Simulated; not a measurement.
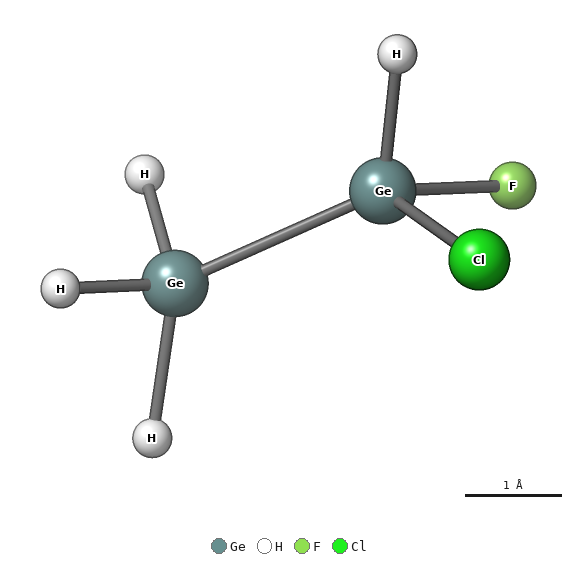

**Figure 1.** The structure as given in the input (ball-and-stick view, seen at a tilt). Sticks mark near contacts. Bond lengths as drawn: Cl–Ge 2.08 Å, F–Ge 1.89 Å, Ge–Ge 2.49 Å and Ge–H 1.44 to 1.65 Å.

# Molecular dynamics, with input and output: Ge2H4ClF (part 1 of 5)

The run: molecular dynamics of Ge2H4ClF. Method and program: RKS PBE-D4/def2-SVP.

It belongs to a series of runs on one base structure; here: dynamics from the last frame of an earlier run.

## Input file
```yaml
crystal:
  periodic: [false, false, false]
  atoms:
    - { symbol: Ge, position_ang: [0.00424, -0.141395, 0.079304] }
    - { symbol: Ge, position_ang: [0.033169, 0.033542, 2.558332] }
    - { symbol: H, position_ang: [1.082892, 1.245326, 2.624804] }
    - { symbol: H, position_ang: [-1.323831, -0.052733, 3.494769] }
    - { symbol: H, position_ang: [0.591463, -0.956476, 3.441884] }
    - { symbol: H, position_ang: [1.253083, -0.320491, -0.757073] }
    - { symbol: F, position_ang: [-0.672388, 1.380578, -0.821745] }
    - { symbol: Cl, position_ang: [-0.920503, -1.718614, -0.902308] }
basis:
  gaussian: { orbitals: def2-SVP }
hamiltonian:
  xc: pbe
  dispersion: d4
md:
  timestep: 0.25
  n_steps: 150
  ensemble: nve_milne
  temperature: 1000.0
  initial_velocities: maxwell_boltzmann
  seed: 534869
```

Launched with:
```bash
dft run input.yaml --threads 2 --pin off --max-ram 3072MiB --backend cpu --events-out ev --progress --plain --runs-dir out
```

## Log
```
Engine: dft, aarch64-unknown-linux-gnu
Functional definition: PBE
  parameter kappa = 0.804
  parameter beta = 0.06672455060314922
  exchange = pbe_x(kappa = kappa, mu = beta*pi^2/3)
  correlation = pbe_c(beta = beta)
1277 factors; their error is unknown
mean field evaluation 1: about -128293.3213 eV, gradient 4.7e1 eV
mean field evaluation 2: about -128250.7607 eV, gradient 1.6e2 eV
mean field evaluation 4: about -128296.4746 eV, gradient 1.2e1 eV
mean field evaluation 8: about -128296.7222 eV, gradient 2.1e-1 eV
mean field evaluation 16: about -128296.6338 eV, gradient 4.8e-5 eV
mean field -128296.63383451 eV, -4714.8143308365 hartree, gradient 4.8e-5 eV, S^2 0.000000; 0 other end points of the search recorded, 0 dependent functions left out
the calculation of the forces begins
reference -128296.63387063 eV, -4714.8143321639 hartree; 47, 47 occupied and 69, 69 virtual orbitals, 1277 factors
md step     0: t =     0.00 fs  T =  1000.0 K  F+E_penalty+E_count = -128296.81297137 eV  E_kin = 0.775560 eV  conserved = -128296.03741138 eV  (25 SCF iters)
these checks for a lower state are left out or cut short: starts, cluster_reference, orbital_swaps, neighbouring_geometries, increment
1277 factors; their error is unknown
mean field -128296.62571787 eV, -4714.8140325553 hartree, gradient 4.7e-5 eV, S^2 0.000000; 0 other end points of the search recorded, 0 dependent functions left out
the calculation of the forces begins
reference -128296.62575398 eV, -4714.8140338824 hartree; 47, 47 occupied and 69, 69 virtual orbitals, 1277 factors
md step     1: t =     0.25 fs  T =   989.5 K  F+E_penalty+E_count = -128296.80483775 eV  E_kin = 0.767454 eV  conserved = -128296.03738390 eV  (27 SCF iters)
[... from here on the SCF iterations and repeated set-up lines of each step are left out, up to the last step ...]
md step     2: t =     0.50 fs  T =   986.4 K  F+E_penalty+E_count = -128296.80244380 eV  E_kin = 0.765049 eV  conserved = -128296.03739457 eV  (27 SCF iters)
md step     3: t =     0.75 fs  T =   991.0 K  F+E_penalty+E_count = -128296.80597741 eV  E_kin = 0.768582 eV  conserved = -128296.03739526 eV  (27 SCF iters)
md step     4: t =     1.00 fs  T =  1003.1 K  F+E_penalty+E_count = -128296.81539359 eV  E_kin = 0.777999 eV  conserved = -128296.03739465 eV  (27 SCF iters)
md step     5: t =     1.25 fs  T =  1022.5 K  F+E_penalty+E_count = -128296.83040322 eV  E_kin = 0.793009 eV  conserved = -128296.03739435 eV  (27 SCF iters)
md step     6: t =     1.50 fs  T =  1048.4 K  F+E_penalty+E_count = -128296.85049908 eV  E_kin = 0.813105 eV  conserved = -128296.03739451 eV  (27 SCF iters)
md step     7: t =     1.75 fs  T =  1080.0 K  F+E_penalty+E_count = -128296.87499716 eV  E_kin = 0.837603 eV  conserved = -128296.03739436 eV  (27 SCF iters)
md step     8: t =     2.00 fs  T =  1116.2 K  F+E_penalty+E_count = -128296.90308457 eV  E_kin = 0.865691 eV  conserved = -128296.03739352 eV  (27 SCF iters)
md step     9: t =     2.25 fs  T =  1155.9 K  F+E_penalty+E_count = -128296.93387218 eV  E_kin = 0.896479 eV  conserved = -128296.03739341 eV  (27 SCF iters)
md step    10: t =     2.50 fs  T =  1197.9 K  F+E_penalty+E_count = -128296.96644051 eV  E_kin = 0.929046 eV  conserved = -128296.03739417 eV  (26 SCF iters)
md step    11: t =     2.75 fs  T =  1241.0 K  F+E_penalty+E_count = -128296.99988207 eV  E_kin = 0.962490 eV  conserved = -128296.03739255 eV  (26 SCF iters)
md step    12: t =     3.00 fs  T =  1284.2 K  F+E_penalty+E_count = -128297.03334268 eV  E_kin = 0.995951 eV  conserved = -128296.03739209 eV  (26 SCF iters)
md step    13: t =     3.25 fs  T =  1326.3 K  F+E_penalty+E_count = -128297.06603993 eV  E_kin = 1.028647 eV  conserved = -128296.03739256 eV  (26 SCF iters)
md step    14: t =     3.50 fs  T =  1366.6 K  F+E_penalty+E_count = -128297.09728587 eV  E_kin = 1.059894 eV  conserved = -128296.03739214 eV  (26 SCF iters)
md step    15: t =     3.75 fs  T =  1404.3 K  F+E_penalty+E_count = -128297.12649740 eV  E_kin = 1.089106 eV  conserved = -128296.03739152 eV  (26 SCF iters)
md step    16: t =     4.00 fs  T =  1438.7 K  F+E_penalty+E_count = -128297.15320090 eV  E_kin = 1.115810 eV  conserved = -128296.03739133 eV  (26 SCF iters)
md step    17: t =     4.25 fs  T =  1469.5 K  F+E_penalty+E_count = -128297.17703746 eV  E_kin = 1.139647 eV  conserved = -128296.03739073 eV  (26 SCF iters)
md step    18: t =     4.50 fs  T =  1496.2 K  F+E_penalty+E_count = -128297.19775692 eV  E_kin = 1.160367 eV  conserved = -128296.03738991 eV  (28 SCF iters)
md step    19: t =     4.75 fs  T =  1518.7 K  F+E_penalty+E_count = -128297.21521595 eV  E_kin = 1.177825 eV  conserved = -128296.03739083 eV  (26 SCF iters)
md step    20: t =     5.00 fs  T =  1536.9 K  F+E_penalty+E_count = -128297.22937440 eV  E_kin = 1.191983 eV  conserved = -128296.03739131 eV  (26 SCF iters)
md step    21: t =     5.25 fs  T =  1551.0 K  F+E_penalty+E_count = -128297.24028490 eV  E_kin = 1.202894 eV  conserved = -128296.03739041 eV  (26 SCF iters)
md step    22: t =     5.50 fs  T =  1561.1 K  F+E_penalty+E_count = -128297.24809051 eV  E_kin = 1.210699 eV  conserved = -128296.03739169 eV  (26 SCF iters)
md step    23: t =     5.75 fs  T =  1567.4 K  F+E_penalty+E_count = -128297.25300951 eV  E_kin = 1.215619 eV  conserved = -128296.03739075 eV  (26 SCF iters)
md step    24: t =     6.00 fs  T =  1570.4 K  F+E_penalty+E_count = -128297.25533201 eV  E_kin = 1.217942 eV  conserved = -128296.03739001 eV  (26 SCF iters)
md step    25: t =     6.25 fs  T =  1570.5 K  F+E_penalty+E_count = -128297.25540058 eV  E_kin = 1.218009 eV  conserved = -128296.03739109 eV  (26 SCF iters)
md step    26: t =     6.50 fs  T =  1568.2 K  F+E_penalty+E_count = -128297.25360332 eV  E_kin = 1.216212 eV  conserved = -128296.03739159 eV  (26 SCF iters)
md step    27: t =     6.75 fs  T =  1564.0 K  F+E_penalty+E_count = -128297.25035585 eV  E_kin = 1.212965 eV  conserved = -128296.03739054 eV  (26 SCF iters)
md step    28: t =     7.00 fs  T =  1558.5 K  F+E_penalty+E_count = -128297.24609132 eV  E_kin = 1.208700 eV  conserved = -128296.03739152 eV  (26 SCF iters)
md step    29: t =     7.25 fs  T =  1552.2 K  F+E_penalty+E_count = -128297.24124194 eV  E_kin = 1.203850 eV  conserved = -128296.03739153 eV  (26 SCF iters)
md step    30: t =     7.50 fs  T =  1545.8 K  F+E_penalty+E_count = -128297.23622683 eV  E_kin = 1.198836 eV  conserved = -128296.03739091 eV  (26 SCF iters)
md step    31: t =     7.75 fs  T =  1539.6 K  F+E_penalty+E_count = -128297.23143943 eV  E_kin = 1.194047 eV  conserved = -128296.03739290 eV  (26 SCF iters)
md step    32: t =     8.00 fs  T =  1534.2 K  F+E_penalty+E_count = -128297.22723187 eV  E_kin = 1.189838 eV  conserved = -128296.03739341 eV  (26 SCF iters)
md step    33: t =     8.25 fs  T =  1529.9 K  F+E_penalty+E_count = -128297.22391187 eV  E_kin = 1.186519 eV  conserved = -128296.03739289 eV  (26 SCF iters)
md step    34: t =     8.50 fs  T =  1527.1 K  F+E_penalty+E_count = -128297.22173240 eV  E_kin = 1.184339 eV  conserved = -128296.03739356 eV  (26 SCF iters)
md step    35: t =     8.75 fs  T =  1526.0 K  F+E_penalty+E_count = -128297.22088743 eV  E_kin = 1.183493 eV  conserved = -128296.03739467 eV  (26 SCF iters)
md step    36: t =     9.00 fs  T =  1526.8 K  F+E_penalty+E_count = -128297.22150728 eV  E_kin = 1.184113 eV  conserved = -128296.03739434 eV  (26 SCF iters)
md step    37: t =     9.25 fs  T =  1529.6 K  F+E_penalty+E_count = -128297.22366315 eV  E_kin = 1.186269 eV  conserved = -128296.03739450 eV  (26 SCF iters)
md step    38: t =     9.50 fs  T =  1534.3 K  F+E_penalty+E_count = -128297.22736502 eV  E_kin = 1.189970 eV  conserved = -128296.03739467 eV  (26 SCF iters)
md step    39: t =     9.75 fs  T =  1541.0 K  F+E_penalty+E_count = -128297.23256551 eV  E_kin = 1.195171 eV  conserved = -128296.03739442 eV  (26 SCF iters)
md step    40: t =    10.00 fs  T =  1549.6 K  F+E_penalty+E_count = -128297.23916444 eV  E_kin = 1.201770 eV  conserved = -128296.03739460 eV  (27 SCF iters)
md step    41: t =    10.25 fs  T =  1559.7 K  F+E_penalty+E_count = -128297.24701034 eV  E_kin = 1.209616 eV  conserved = -128296.03739454 eV  (26 SCF iters)
md step    42: t =    10.50 fs  T =  1571.1 K  F+E_penalty+E_count = -128297.25590887 eV  E_kin = 1.218514 eV  conserved = -128296.03739460 eV  (26 SCF iters)
md step    43: t =    10.75 fs  T =  1583.7 K  F+E_penalty+E_count = -128297.26562472 eV  E_kin = 1.228231 eV  conserved = -128296.03739380 eV  (26 SCF iters)
md step    44: t =    11.00 fs  T =  1596.9 K  F+E_penalty+E_count = -128297.27588681 eV  E_kin = 1.238493 eV  conserved = -128296.03739396 eV  (26 SCF iters)
md step    45: t =    11.25 fs  T =  1610.4 K  F+E_penalty+E_count = -128297.28639200 eV  E_kin = 1.248998 eV  conserved = -128296.03739388 eV  (26 SCF iters)
md step    46: t =    11.50 fs  T =  1623.9 K  F+E_penalty+E_count = -128297.29681196 eV  E_kin = 1.259419 eV  conserved = -128296.03739299 eV  (26 SCF iters)
md step    47: t =    11.75 fs  T =  1636.8 K  F+E_penalty+E_count = -128297.30679357 eV  E_kin = 1.269400 eV  conserved = -128296.03739327 eV  (26 SCF iters)
md step    48: t =    12.00 fs  T =  1648.6 K  F+E_penalty+E_count = -128297.31596732 eV  E_kin = 1.278573 eV  conserved = -128296.03739404 eV  (26 SCF iters)
md step    49: t =    12.25 fs  T =  1658.9 K  F+E_penalty+E_count = -128297.32395143 eV  E_kin = 1.286559 eV  conserved = -128296.03739254 eV  (26 SCF iters)
md step    50: t =    12.50 fs  T =  1667.1 K  F+E_penalty+E_count = -128297.33035879 eV  E_kin = 1.292966 eV  conserved = -128296.03739289 eV  (26 SCF iters)
md step    51: t =    12.75 fs  T =  1672.9 K  F+E_penalty+E_count = -128297.33480424 eV  E_kin = 1.297411 eV  conserved = -128296.03739366 eV  (26 SCF iters)
md step    52: t =    13.00 fs  T =  1675.6 K  F+E_penalty+E_count = -128297.33691584 eV  E_kin = 1.299524 eV  conserved = -128296.03739203 eV  (26 SCF iters)
md step    53: t =    13.25 fs  T =  1674.9 K  F+E_penalty+E_count = -128297.33634441 eV  E_kin = 1.298952 eV  conserved = -128296.03739222 eV  (26 SCF iters)
md step    54: t =    13.50 fs  T =  1670.3 K  F+E_penalty+E_count = -128297.33277934 eV  E_kin = 1.295386 eV  conserved = -128296.03739378 eV  (26 SCF iters)
md step    55: t =    13.75 fs  T =  1661.5 K  F+E_penalty+E_count = -128297.32596353 eV  E_kin = 1.288572 eV  conserved = -128296.03739166 eV  (26 SCF iters)
md step    56: t =    14.00 fs  T =  1648.3 K  F+E_penalty+E_count = -128297.31571042 eV  E_kin = 1.278318 eV  conserved = -128296.03739231 eV  (26 SCF iters)
md step    57: t =    14.25 fs  T =  1630.5 K  F+E_penalty+E_count = -128297.30192245 eV  E_kin = 1.264528 eV  conserved = -128296.03739425 eV  (26 SCF iters)
md step    58: t =    14.50 fs  T =  1608.1 K  F+E_penalty+E_count = -128297.28460693 eV  E_kin = 1.247217 eV  conserved = -128296.03739038 eV  (26 SCF iters)
md step    59: t =    14.75 fs  T =  1581.4 K  F+E_penalty+E_count = -128297.26390039 eV  E_kin = 1.226509 eV  conserved = -128296.03739119 eV  (26 SCF iters)
md step    60: t =    15.00 fs  T =  1550.7 K  F+E_penalty+E_count = -128297.24007092 eV  E_kin = 1.202678 eV  conserved = -128296.03739290 eV  (26 SCF iters)
md step    61: t =    15.25 fs  T =  1516.5 K  F+E_penalty+E_count = -128297.21353210 eV  E_kin = 1.176141 eV  conserved = -128296.03739079 eV  (26 SCF iters)
md step    62: t =    15.50 fs  T =  1479.5 K  F+E_penalty+E_count = -128297.18483897 eV  E_kin = 1.147448 eV  conserved = -128296.03739144 eV  (26 SCF iters)
md step    63: t =    15.75 fs  T =  1440.6 K  F+E_penalty+E_count = -128297.15467677 eV  E_kin = 1.117283 eV  conserved = -128296.03739366 eV  (26 SCF iters)
md step    64: t =    16.00 fs  T =  1400.9 K  F+E_penalty+E_count = -128297.12383486 eV  E_kin = 1.086443 eV  conserved = -128296.03739162 eV  (26 SCF iters)
md step    65: t =    16.25 fs  T =  1361.3 K  F+E_penalty+E_count = -128297.09317653 eV  E_kin = 1.055783 eV  conserved = -128296.03739357 eV  (26 SCF iters)
md step    66: t =    16.50 fs  T =  1323.2 K  F+E_penalty+E_count = -128297.06358882 eV  E_kin = 1.026193 eV  conserved = -128296.03739533 eV  (26 SCF iters)
md step    67: t =    16.75 fs  T =  1287.5 K  F+E_penalty+E_count = -128297.03593951 eV  E_kin = 0.998546 eV  conserved = -128296.03739371 eV  (26 SCF iters)
md step    68: t =    17.00 fs  T =  1255.4 K  F+E_penalty+E_count = -128297.01101859 eV  E_kin = 0.973624 eV  conserved = -128296.03739433 eV  (26 SCF iters)
md step    69: t =    17.25 fs  T =  1227.6 K  F+E_penalty+E_count = -128296.98948964 eV  E_kin = 0.952094 eV  conserved = -128296.03739572 eV  (26 SCF iters)
md step    70: t =    17.50 fs  T =  1204.9 K  F+E_penalty+E_count = -128296.97184605 eV  E_kin = 0.934452 eV  conserved = -128296.03739390 eV  (26 SCF iters)
md step    71: t =    17.75 fs  T =  1187.5 K  F+E_penalty+E_count = -128296.95838145 eV  E_kin = 0.920987 eV  conserved = -128296.03739407 eV  (26 SCF iters)
md step    72: t =    18.00 fs  T =  1175.6 K  F+E_penalty+E_count = -128296.94917586 eV  E_kin = 0.911781 eV  conserved = -128296.03739524 eV  (26 SCF iters)
md step    73: t =    18.25 fs  T =  1169.1 K  F+E_penalty+E_count = -128296.94409736 eV  E_kin = 0.906704 eV  conserved = -128296.03739346 eV  (26 SCF iters)
md step    74: t =    18.50 fs  T =  1167.5 K  F+E_penalty+E_count = -128296.94282497 eV  E_kin = 0.905431 eV  conserved = -128296.03739424 eV  (26 SCF iters)
md step    75: t =    18.75 fs  T =  1170.1 K  F+E_penalty+E_count = -128296.94487618 eV  E_kin = 0.907481 eV  conserved = -128296.03739501 eV  (26 SCF iters)
md step    76: t =    19.00 fs  T =  1176.3 K  F+E_penalty+E_count = -128296.94965178 eV  E_kin = 0.912260 eV  conserved = -128296.03739226 eV  (25 SCF iters)
md step    77: t =    19.25 fs  T =  1185.1 K  F+E_penalty+E_count = -128296.95648615 eV  E_kin = 0.919094 eV  conserved = -128296.03739241 eV  (26 SCF iters)
md step    78: t =    19.50 fs  T =  1195.6 K  F+E_penalty+E_count = -128296.96468235 eV  E_kin = 0.927290 eV  conserved = -128296.03739189 eV  (26 SCF iters)
md step    79: t =    19.75 fs  T =  1207.1 K  F+E_penalty+E_count = -128296.97356401 eV  E_kin = 0.936173 eV  conserved = -128296.03739125 eV  (26 SCF iters)
md step    80: t =    20.00 fs  T =  1218.6 K  F+E_penalty+E_count = -128296.98250374 eV  E_kin = 0.945113 eV  conserved = -128296.03739119 eV  (26 SCF iters)
md step    81: t =    20.25 fs  T =  1229.5 K  F+E_penalty+E_count = -128296.99095379 eV  E_kin = 0.953563 eV  conserved = -128296.03739129 eV  (26 SCF iters)
md step    82: t =    20.50 fs  T =  1239.2 K  F+E_penalty+E_count = -128296.99846372 eV  E_kin = 0.961073 eV  conserved = -128296.03739088 eV  (26 SCF iters)
md step    83: t =    20.75 fs  T =  1247.2 K  F+E_penalty+E_count = -128297.00469229 eV  E_kin = 0.967302 eV  conserved = -128296.03739069 eV  (26 SCF iters)
md step    84: t =    21.00 fs  T =  1253.3 K  F+E_penalty+E_count = -128297.00941147 eV  E_kin = 0.972021 eV  conserved = -128296.03739049 eV  (26 SCF iters)
md step    85: t =    21.25 fs  T =  1257.3 K  F+E_penalty+E_count = -128297.01250507 eV  E_kin = 0.975114 eV  conserved = -128296.03739074 eV  (26 SCF iters)
md step    86: t =    21.50 fs  T =  1259.2 K  F+E_penalty+E_count = -128297.01396306 eV  E_kin = 0.976572 eV  conserved = -128296.03739065 eV  (26 SCF iters)
md step    87: t =    21.75 fs  T =  1259.1 K  F+E_penalty+E_count = -128297.01387303 eV  E_kin = 0.976483 eV  conserved = -128296.03739030 eV  (26 SCF iters)
md step    88: t =    22.00 fs  T =  1257.2 K  F+E_penalty+E_count = -128297.01240669 eV  E_kin = 0.975016 eV  conserved = -128296.03739075 eV  (26 SCF iters)
md step    89: t =    22.25 fs  T =  1253.8 K  F+E_penalty+E_count = -128297.00980683 eV  E_kin = 0.972415 eV  conserved = -128296.03739172 eV  (26 SCF iters)
md step    90: t =    22.50 fs  T =  1249.4 K  F+E_penalty+E_count = -128297.00636564 eV  E_kin = 0.968975 eV  conserved = -128296.03739104 eV  (26 SCF iters)
md step    91: t =    22.75 fs  T =  1244.3 K  F+E_penalty+E_count = -128297.00241391 eV  E_kin = 0.965022 eV  conserved = -128296.03739147 eV  (26 SCF iters)
md step    92: t =    23.00 fs  T =  1239.0 K  F+E_penalty+E_count = -128296.99829738 eV  E_kin = 0.960905 eV  conserved = -128296.03739195 eV  (26 SCF iters)
md step    93: t =    23.25 fs  T =  1233.9 K  F+E_penalty+E_count = -128296.99435714 eV  E_kin = 0.956966 eV  conserved = -128296.03739135 eV  (26 SCF iters)
md step    94: t =    23.50 fs  T =  1229.5 K  F+E_penalty+E_count = -128296.99091544 eV  E_kin = 0.953523 eV  conserved = -128296.03739218 eV  (26 SCF iters)
md step    95: t =    23.75 fs  T =  1226.0 K  F+E_penalty+E_count = -128296.98825778 eV  E_kin = 0.950866 eV  conserved = -128296.03739221 eV  (26 SCF iters)
md step    96: t =    24.00 fs  T =  1223.9 K  F+E_penalty+E_count = -128296.98662119 eV  E_kin = 0.949230 eV  conserved = -128296.03739150 eV  (26 SCF iters)
md step    97: t =    24.25 fs  T =  1223.4 K  F+E_penalty+E_count = -128296.98618478 eV  E_kin = 0.948792 eV  conserved = -128296.03739247 eV  (26 SCF iters)
md step    98: t =    24.50 fs  T =  1224.5 K  F+E_penalty+E_count = -128296.98706531 eV  E_kin = 0.949673 eV  conserved = -128296.03739249 eV  (26 SCF iters)
md step    99: t =    24.75 fs  T =  1227.4 K  F+E_penalty+E_count = -128296.98931665 eV  E_kin = 0.951925 eV  conserved = -128296.03739170 eV  (26 SCF iters)
md step   100: t =    25.00 fs  T =  1232.1 K  F+E_penalty+E_count = -128296.99293296 eV  E_kin = 0.955540 eV  conserved = -128296.03739278 eV  (26 SCF iters)
md step   101: t =    25.25 fs  T =  1238.4 K  F+E_penalty+E_count = -128296.99785657 eV  E_kin = 0.960463 eV  conserved = -128296.03739402 eV  (26 SCF iters)
```

The PBE-D4/def2-SVP dynamics run behind this (8 atoms in its input) needed 4 min (wall time) on 2 threads of Arm Neoverse V2, with a peak memory of 0.17 GiB. The host was shared with other jobs. The program was a development build.
